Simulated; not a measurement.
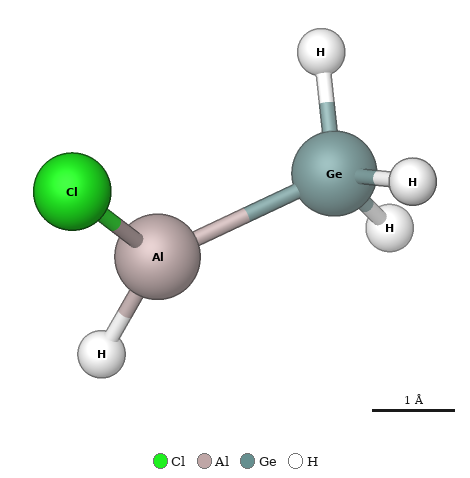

*The starting structure (ball-and-stick view, seen at a tilt). Sticks mark near contacts.*

**AlGeH4Cl (charge +1): geometry relaxation**

AlGeH4Cl, charge +1, multiplicity 2, computed with r2SCAN/def2-SVP, UKS.

The geometry comes from this level: PBE0-D4/def2-TZVP.

**Input file**
```yaml
crystal:
  periodic: [false, false, false]
  atoms:
    - {symbol: Cl, position_ang: [-2.499300, -1.527200, -0.126900]}
    - {symbol: Al, position_ang: [-0.425400, -1.314700, 0.144500]}
    - {symbol: Ge, position_ang: [0.501100, 0.959800, -0.093300]}
    - {symbol: H, position_ang: [0.379500, -2.632000, 0.480000]}
    - {symbol: H, position_ang: [0.225700, 1.522500, -1.499900]}
    - {symbol: H, position_ang: [-0.144000, 1.926400, 0.916800]}
    - {symbol: H, position_ang: [2.023700, 0.997300, 0.133100]}
basis:
  gaussian: {orbitals: def2-SVP}
total_charge: 1
magnetization: {spin_polarized: true, initial_magnetization: 1}
hamiltonian: {xc: {name: r2SCAN}}
relax: {}
```

Run as:
```bash
dft run run.yaml --threads 1 --pin off --max-ram 3480MiB --events-out events.jsonl --progress --plain --runs-dir runs
```

**Output**
```
The last accepted step is kept in runs//last_step.txt (removed where the run ends without a failure and the disk answers)
Functional definition: r2SCAN
  name "r2SCAN"
  parameter k0 = 0.174
  parameter k1 = 0.065
  parameter a1 = 4.9479
  exchange = r2scan_x(k0 = k0, k1 = k1, a1 = a1)
  correlation = r2scan_c
971 factors; their error is unknown
mean field evaluation 1: about -75677.8455 eV, gradient 2.1e1 eV
mean field evaluation 2: about -75662.6534 eV, gradient 4.9e1 eV
mean field evaluation 4: about -75680.1114 eV, gradient 4.1e0 eV
mean field evaluation 8: about -75680.2589 eV, gradient 1.3e-1 eV
mean field evaluation 16: about -75680.1978 eV, gradient 2.9e-4 eV
mean field evaluation 32: about -75678.8440 eV, gradient 2.1e0 eV
mean field -75680.19778935 eV, -2781.1959708781 hartree, gradient 5.8e-5 eV, S^2 0.757413; 3 other end points of the search recorded, 0 dependent functions left out
the calculation of the forces begins
reference -75680.19780230 eV, -2781.1959713539 hartree; 33, 32 occupied and 55, 56 virtual orbitals, 971 factors
relax step   1: F+E_penalty+E_count = -75680.19778935 eV  Δ(F+E_penalty+E_count) = +0.000e0 eV  max|allowed force component| = 2.351e0 eV/Å  Δτ_max = 0.0000 Å  (81 SCF iters, accepted)
these checks for a lower state are left out or cut short: starts, cluster_reference, orbital_swaps, neighbouring_geometries, increment
971 factors; their error is unknown
mean field -75680.63216962 eV, -2781.2119340585 hartree, gradient 2.2e-5 eV, S^2 0.756796; 0 other end points of the search recorded, 0 dependent functions left out
the calculation of the forces begins
reference -75680.63218269 eV, -2781.2119345389 hartree; 33, 32 occupied and 55, 56 virtual orbitals, 971 factors
relax step   2: F+E_penalty+E_count = -75680.63216962 eV  Δ(F+E_penalty+E_count) = -4.344e-1 eV  max|allowed force component| = 1.016e0 eV/Å  Δτ_max = 0.1931 Å  (41 SCF iters, accepted)
these checks for a lower state are left out or cut short: starts, cluster_reference, orbital_swaps, neighbouring_geometries, increment
971 factors; their error is unknown
mean field -75680.75740188 eV, -2781.2165362591 hartree, gradient 3.8e-5 eV, S^2 0.755526; 0 other end points of the search recorded, 0 dependent functions left out
the calculation of the forces begins
reference -75680.75741504 eV, -2781.2165367429 hartree; 33, 32 occupied and 55, 56 virtual orbitals, 971 factors
relax step   3: F+E_penalty+E_count = -75680.75740188 eV  Δ(F+E_penalty+E_count) = -1.252e-1 eV  max|allowed force component| = 4.417e-1 eV/Å  Δτ_max = 0.1557 Å  (36 SCF iters, accepted)
these checks for a lower state are left out or cut short: starts, cluster_reference, orbital_swaps, neighbouring_geometries, increment
971 factors; their error is unknown
mean field -75680.78278499 eV, -2781.2174690714 hartree, gradient 1.1e-5 eV, S^2 0.755172; 0 other end points of the search recorded, 0 dependent functions left out
the calculation of the forces begins
reference -75680.78279807 eV, -2781.2174695521 hartree; 33, 32 occupied and 55, 56 virtual orbitals, 971 factors
relax step   4: F+E_penalty+E_count = -75680.78278499 eV  Δ(F+E_penalty+E_count) = -2.538e-2 eV  max|allowed force component| = 2.871e-1 eV/Å  Δτ_max = 0.0975 Å  (35 SCF iters, accepted)
these checks for a lower state are left out or cut short: starts, cluster_reference, orbital_swaps, neighbouring_geometries, increment
971 factors; their error is unknown
mean field -75680.78987472 eV, -2781.2177296141 hartree, gradient 1.1e-5 eV, S^2 0.754458; 0 other end points of the search recorded, 0 dependent functions left out
the calculation of the forces begins
reference -75680.78988784 eV, -2781.2177300963 hartree; 33, 32 occupied and 55, 56 virtual orbitals, 971 factors
relax step   5: F+E_penalty+E_count = -75680.78987472 eV  Δ(F+E_penalty+E_count) = -7.090e-3 eV  max|allowed force component| = 1.225e-1 eV/Å  Δτ_max = 0.1221 Å  (36 SCF iters, accepted)
these checks for a lower state are left out or cut short: starts, cluster_reference, orbital_swaps, neighbouring_geometries, increment
971 factors; their error is unknown
mean field evaluation 64: about -75680.8513 eV, gradient 7.1e-1 eV
mean field -75680.79135552 eV, -2781.2177840325 hartree, gradient 1.3e-5 eV, S^2 0.754557; 0 other end points of the search recorded, 0 dependent functions left out
the calculation of the forces begins
reference -75680.79136862 eV, -2781.2177845141 hartree; 33, 32 occupied and 55, 56 virtual orbitals, 971 factors
relax step   6: F+E_penalty+E_count = -75680.79135552 eV  Δ(F+E_penalty+E_count) = -1.481e-3 eV  max|allowed force component| = 1.694e-2 eV/Å  Δτ_max = 0.0254 Å  (35 SCF iters, accepted)
these checks for a lower state are left out or cut short: starts, cluster_reference, orbital_swaps, neighbouring_geometries, increment
971 factors; their error is unknown
mean field -75680.79129376 eV, -2781.2177817630 hartree, gradient 1.1e-5 eV, S^2 0.754582; 0 other end points of the search recorded, 0 dependent functions left out
the calculation of the forces begins
reference -75680.79130687 eV, -2781.2177822446 hartree; 33, 32 occupied and 55, 56 virtual orbitals, 971 factors
relax step   7: F+E_penalty+E_count = -75680.79129376 eV  Δ(F+E_penalty+E_count) = +6.176e-5 eV  max|allowed force component| = 2.114e-2 eV/Å  Δτ_max = 0.0102 Å  (36 SCF iters, rejected (line search))
these checks for a lower state are left out or cut short: starts, cluster_reference, orbital_swaps, neighbouring_geometries, increment
971 factors; their error is unknown
mean field -75680.79141770 eV, -2781.2177863178 hartree, gradient 2.0e-5 eV, S^2 0.754571; 0 other end points of the search recorded, 0 dependent functions left out
the calculation of the forces begins
reference -75680.79143081 eV, -2781.2177867994 hartree; 33, 32 occupied and 55, 56 virtual orbitals, 971 factors
relax step   8: F+E_penalty+E_count = -75680.79141770 eV  Δ(F+E_penalty+E_count) = -6.219e-5 eV  max|allowed force component| = 3.006e-3 eV/Å  Δτ_max = 0.0051 Å  (29 SCF iters, accepted)
971 factors; their error is unknown
mean field evaluation 96: about -75680.7914 eV, gradient 6.5e-3 eV
```

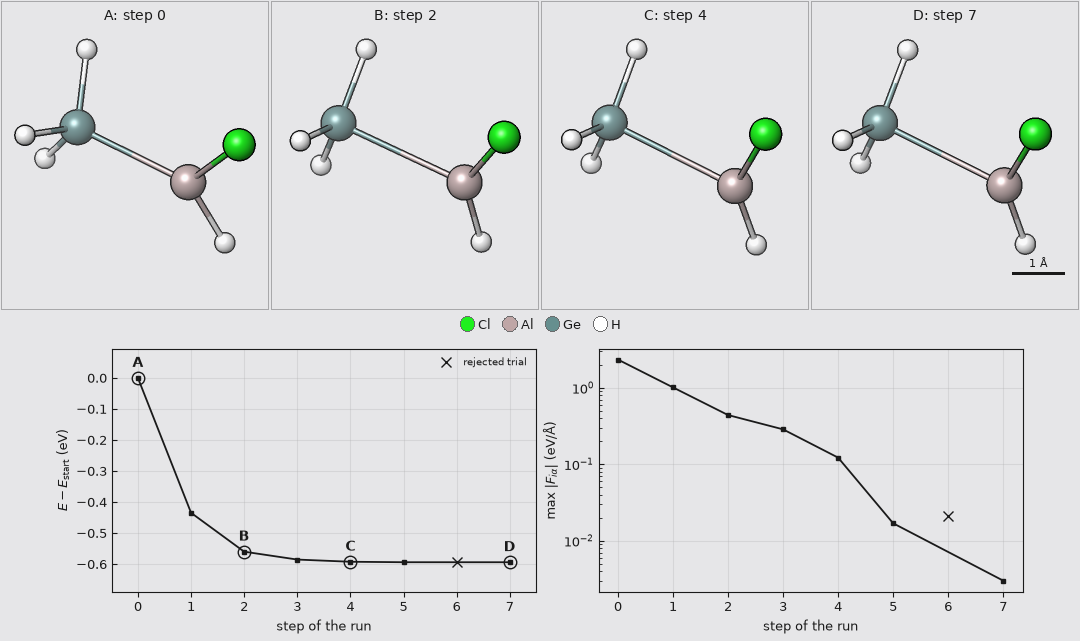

*Frames of the relaxation (ball-and-stick view, seen at an oblique angle) above the curves, on which the letters mark them (the first geometry is step 0 here and step 1 in the log).*

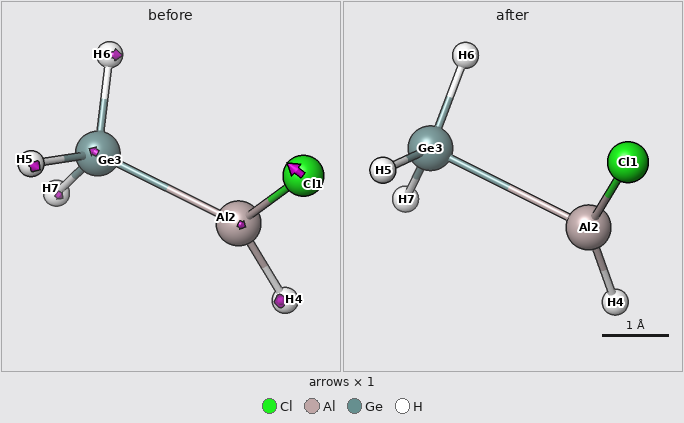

*Before (left) and after (right) the relaxation, at one scale (ball-and-stick view, seen at an oblique angle). The pink arrows give the displacements, at true length.*

Cl1 moves most after the best rigid fit: 0.34 Å. Largest moves by element: Cl 0.34 Å, H 0.26 Å, Ge 0.17 Å, Al 0.14 Å. Among the contacts that change: Al2–Ge3 2.467 → 2.773 Å, Cl1–Al2 2.102 → 2.053 Å, Ge3–H6 1.540 → 1.525 Å, Ge3–H5 1.540 → 1.525 Å. Among the angles that change: Cl1–Al2–H4 116.5° → 143.1°, Al2–Ge3–H5 111.0° → 97.1°, Ge3–Al2–H4 126.7° → 113.4°. Over 7 geometry steps the energy falls by 0.594 eV. The largest force component goes from 2.4 to 0.003 eV/Å. The line search rejected the trial step at point 6 (counted from 0) and went back. (Atoms are counted from 1 in the order of the input.)

```
mean field -75680.79141770 eV, -2781.2177863178 hartree, gradient 2.0e-5 eV, S^2 0.754571; 1 other end points of the search recorded, 0 dependent functions left out
the calculation of the forces begins
reference -75680.79143081 eV, -2781.2177867994 hartree; 33, 32 occupied and 55, 56 virtual orbitals, 971 factors
Total energy: -75680.79143081 eV, -2781.2177867994 hartree
Atom 0 at    -2.484441    -1.197488    -0.179119 Å, force    -0.002182    -0.000720    -0.000025 eV/Å
Atom 1 at    -0.474418    -1.445213     0.158813 Å, force     0.001605     0.000220    -0.000340 eV/Å
Atom 2 at     0.547762     1.118231    -0.112218 Å, force     0.003006    -0.000859     0.000719 eV/Å
Atom 3 at     0.618090    -2.518376     0.495674 Å, force    -0.000134     0.000406     0.000145 eV/Å
Atom 4 at     0.108792     1.343335    -1.555255 Å, force    -0.001460     0.000826     0.000356 eV/Å
Atom 5 at    -0.280255     1.770557     0.989744 Å, force    -0.001236     0.000703    -0.001014 eV/Å
Atom 6 at     2.025770     0.861053     0.156662 Å, force     0.000402    -0.000576     0.000160 eV/Å
Dipole moment:     0.484209    -0.220283     0.108115 e Å
```

**Trajectory as extended XYZ (Å, eV, eV/Å), 8 frames, from step=1 to step=8**
```
7
Properties=species:S:1:pos:R:3:forces:R:3 step=1 energy=-75680.19779
Cl   -2.4993   -1.5272   -0.1269    0.5154   0.2829   0.0296
Al   -0.4254   -1.3147    0.1445   -1.2768  -1.0358  -0.0184
Ge    0.5011    0.9598   -0.0933    0.9998   2.3506  -0.2399
H     0.3795   -2.6320    0.4800    0.4111  -0.0172   0.0636
H     0.2257    1.5225   -1.4999   -0.2631  -0.5274  -0.0907
H    -0.1440    1.9264    0.9168   -0.3031  -0.4829   0.1731
H     2.0237    0.9973    0.1331   -0.0833  -0.5702   0.0827
7
Properties=species:S:1:pos:R:3:forces:R:3 step=2 energy=-75680.63217
Cl   -2.5104   -1.3998   -0.1496    0.3549   0.2230   0.0156
Al   -0.4560   -1.2863    0.1352   -0.5297  -1.0163   0.0890
Ge    0.5625    1.1070   -0.1085    0.3024   0.7377  -0.0778
H     0.5210   -2.5142    0.4815    0.0047   0.4107  -0.0670
H     0.1322    1.3826   -1.5946    0.1842  -0.1432   0.6608
H    -0.2674    1.8198    1.0196    0.3608  -0.3360  -0.4963
H     2.0794    0.8231    0.1708   -0.6774   0.1240  -0.1243
7
Properties=species:S:1:pos:R:3:forces:R:3 step=3 energy=-75680.75740
Cl   -2.5898   -1.3557   -0.1686    0.1876   0.0401   0.0210
Al   -0.5550   -1.4064    0.1403    0.3402  -0.3332   0.1052
Ge    0.5870    1.1365   -0.1097   -0.0522  -0.0159  -0.0058
H     0.6461   -2.4341    0.4867   -0.4417   0.3638  -0.1252
H     0.1489    1.3680   -1.5717    0.0927  -0.0187   0.2923
H    -0.2455    1.7999    1.0083    0.1724  -0.1057  -0.2304
H     2.0695    0.8238    0.1691   -0.2989   0.0696  -0.0572
7
Properties=species:S:1:pos:R:3:forces:R:3 step=4 energy=-75680.78279
Cl   -2.5342   -1.2758   -0.1736   -0.0363   0.0158  -0.0080
Al   -0.5139   -1.4003    0.1454    0.2623  -0.2871   0.0859
Ge    0.5553    1.1061   -0.1093    0.0079   0.0701  -0.0100
H     0.6580   -2.4258    0.4870   -0.2432   0.1815  -0.0658
H     0.1323    1.3525   -1.5542   -0.0025   0.0059   0.0009
H    -0.2569    1.7791    0.9927   -0.0016   0.0053  -0.0037
H     2.0207    0.7963    0.1663    0.0133   0.0084   0.0006
7
Properties=species:S:1:pos:R:3:forces:R:3 step=5 energy=-75680.78988
Cl   -2.4845   -1.2033   -0.1778    0.1225  -0.0178   0.0208
Al   -0.4693   -1.4623    0.1620   -0.0907   0.0541  -0.0218
Ge    0.5434    1.1295   -0.1148   -0.0411  -0.0361  -0.0004
H     0.6197   -2.5410    0.4999   -0.0203   0.0256  -0.0074
H     0.1128    1.3666   -1.5587   -0.0001  -0.0113   0.0118
H    -0.2766    1.7935    0.9865    0.0029  -0.0145  -0.0071
H     2.0158    0.8492    0.1572    0.0268   0.0001   0.0042
7
Properties=species:S:1:pos:R:3:forces:R:3 step=6 energy=-75680.79136
Cl   -2.4820   -1.1931   -0.1798   -0.0118  -0.0017  -0.0006
Al   -0.4733   -1.4464    0.1600    0.0116   0.0007  -0.0011
Ge    0.5457    1.1184   -0.1126    0.0169  -0.0056   0.0042
H     0.6179   -2.5212    0.4957   -0.0016   0.0011   0.0008
H     0.1091    1.3416   -1.5565   -0.0089   0.0043   0.0017
H    -0.2803    1.7694    0.9915   -0.0077   0.0036  -0.0056
H     2.0241    0.8634    0.1560    0.0017  -0.0024   0.0006
7
Properties=species:S:1:pos:R:3:forces:R:3 step=7 energy=-75680.79129 accepted=F
Cl   -2.4868   -1.1998   -0.1742    0.0050  -0.0010  -0.0065
Al   -0.4740   -1.4455    0.1499   -0.0088   0.0023   0.0211
Ge    0.5483    1.1182   -0.1118    0.0020   0.0007  -0.0013
H     0.6178   -2.5157    0.4980    0.0028  -0.0019  -0.0092
H     0.1103    1.3434   -1.5552    0.0001   0.0026  -0.0015
H    -0.2804    1.7714    0.9891   -0.0008  -0.0022  -0.0016
H     2.0259    0.8601    0.1585   -0.0003  -0.0005  -0.0010
7
Properties=species:S:1:pos:R:3:forces:R:3 step=8 energy=-75680.79142
Cl   -2.4844   -1.1975   -0.1791   -0.0022  -0.0007   0.0000
Al   -0.4744   -1.4452    0.1588    0.0016   0.0002  -0.0003
Ge    0.5478    1.1182   -0.1122    0.0030  -0.0009   0.0007
H     0.6181   -2.5184    0.4957   -0.0001   0.0004   0.0001
H     0.1088    1.3433   -1.5553   -0.0015   0.0008   0.0004
H    -0.2803    1.7706    0.9897   -0.0012   0.0007  -0.0010
H     2.0258    0.8611    0.1567    0.0004  -0.0006   0.0002
```

**Results in brief**

- outcome: converged
- total energy: −2781.217787 hartree
- basis functions: 88
- largest force: 0.003 eV/Å
- ⟨S²⟩: 0.755
- SCF solution under orbital rotations: stable
- hardware: 1 thread of Arm Neoverse V1, 24 GiB of memory available, shared host
- wall time: 98 s
- peak memory: 0.22 GiB
